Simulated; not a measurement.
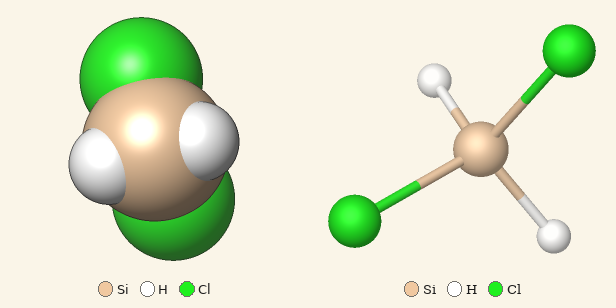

The same structure drawn twice, from different directions.

The geometry was computed by an optimisation with PBE0-D4/def2-TZVP.

What does the picture show?

It has 5 atoms: 2 chlorine, 2 hydrogen and 1 silicon (Cl2H2Si). This geometry has C2v symmetry. Coordination: 1 Si tetrahedral.

More results for the same structure follow; atom numbers are the same in all pictures, views and colours differ.

**Dipole moment**

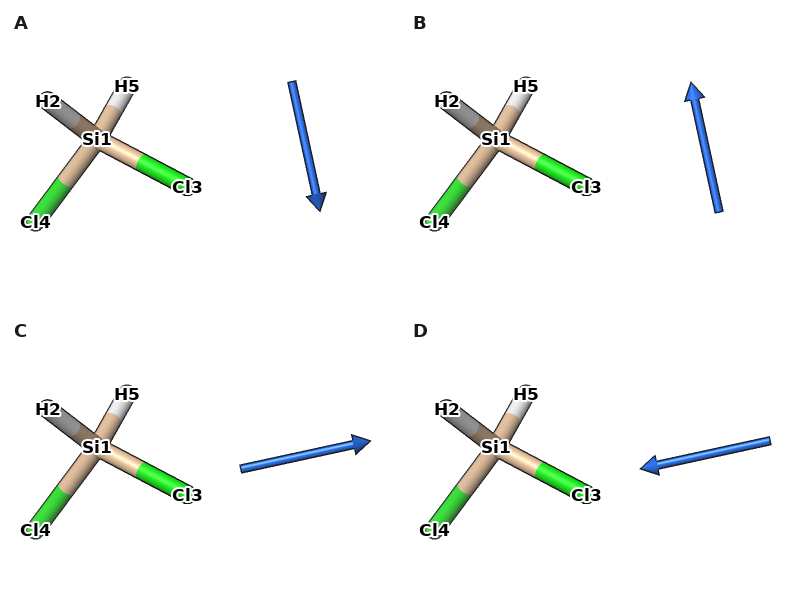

The same molecule four times, each with an arrow. Level of theory: RKS PBE0-D4/def2-TZVP.

Which arrow points along the dipole moment, from the negative to the positive end?

Answer. B. The dipole moment is 1.15 D; it points from the side of Cl3, Cl4 to the side of H2, H5 (the outermost atoms at the two ends).

**Electronic properties**

Level of theory: RKS PBE0-D4/def2-TZVPP.

Computed properties:

- HOMO energy (Kohn–Sham orbital): −9.10 eV
- LUMO energy (Kohn–Sham orbital): 0.05 eV
- HOMO–LUMO gap: 9.15 eV

**Vibrations**

Harmonic vibrations computed with RKS PBE0-D4/def2-TZVP at a stationary point of the same level.

How many vibrational modes are there, and where do they lie?

Answer. 9 modes: 185, 529, 592, 593, 706, 870, 950, 2269, 2283 cm⁻¹.

**Charges**

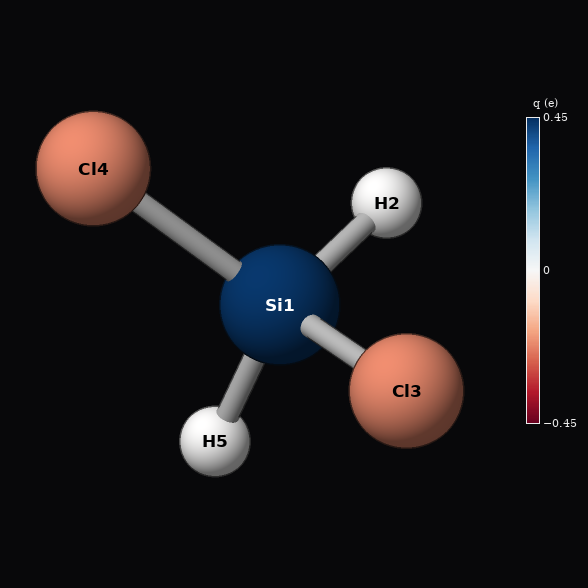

Atoms are coloured by their Mulliken charges. Method: RKS PBE0-D4/def2-TZVP.

List the Mulliken charges.

```json
{"atom": "Si1", "value (e)": "0.44"}
{"atom": "H2", "value (e)": "0.00"}
{"atom": "Cl3", "value (e)": "−0.22"}
{"atom": "Cl4", "value (e)": "−0.22"}
{"atom": "H5", "value (e)": "0.00"}
```

Mulliken values depend strongly on the basis set and can even reverse the polarity of a bond.

Wall-clock times with 5 atoms in the input: PBE0-D4/def2-TZVPP, 0.95 s; PBE0-D4/def2-TZVP relaxation, 4.6 s; PBE0-D4/def2-TZVP vibrational analysis, 6.5 s. They ran on 4 threads (processor not recorded). This isn't a like-for-like benchmark. The program was a development build.
